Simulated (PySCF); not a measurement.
## Electronic structure of InO (charge +1, triplet) in real space

```xyz
2

In    0.0000    0.0000   -0.3644
O     0.0000    0.0000    2.6176
```

Core potentials replace the inner electrons of In.

Computed with PBE0/def2-SVPD, non-relativistic Hamiltonian with scalar-relativistic core potentials where named, at a bond length of 2.982 Å in PySCF.

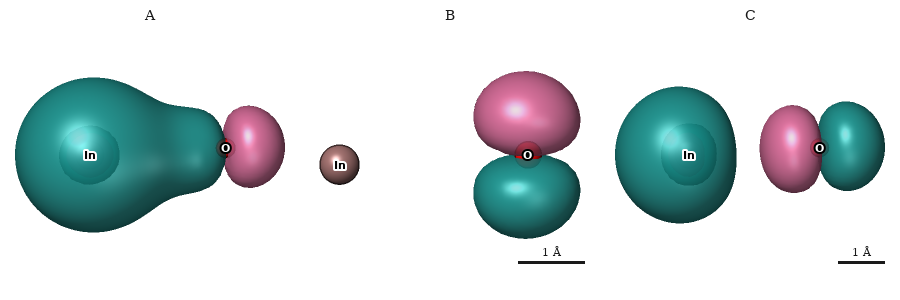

Figure 1. Three frontier β-spin orbitals, each drawn at the value that holds 80 % of its norm (teal and pink are the two phases), in no order; of a degenerate pair one member is drawn.

### Label each orbital by symmetry, say whether it is occupied, and order them by energy.

Orbital A: σ, occupied in this spin, −15.88 eV; shared between the atoms (In 70 %, O 30 %).
Orbital C: σ, occupied in this spin, −14.45 eV; shared between the atoms (In 35 %, O 65 %).
Orbital B: π, empty in this spin, −9.63 eV; mainly on O (100 %).

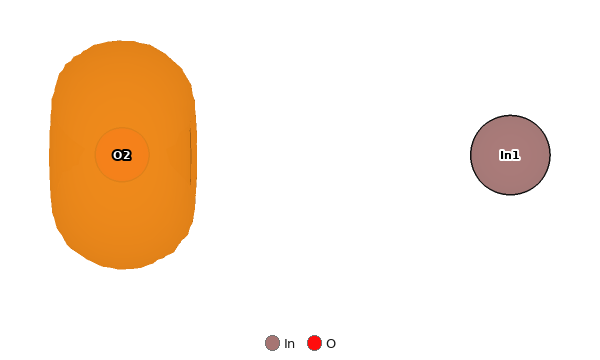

Figure 2. Isosurfaces of the spin density at +0.2 (orange) and −0.2 e/Å³ (purple), seen from one side.

### Describe the spin distribution.

The unpaired spin (2 electrons) lies mostly on O2 (about 2.0), in electrons by Hirshfeld's partition. Only one sign reaches the isovalue.

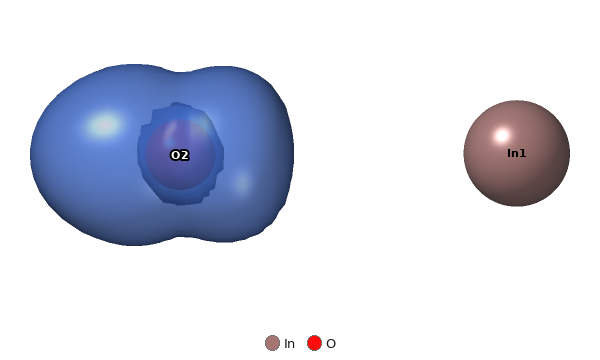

Figure 3. Isosurface of the ELF at 0.75 (blue), seen from one side. Only the valence region is drawn (cores and ρ < 0.01 e/Å³ removed).

### Identify the bonds, lone pairs and shells in this picture.

The surface consists of one region wrapped around O (its valence shell). Along the contacts the grid gives the following. In–O (2.98 Å): the ELF is about 0.10 at the midpoint.
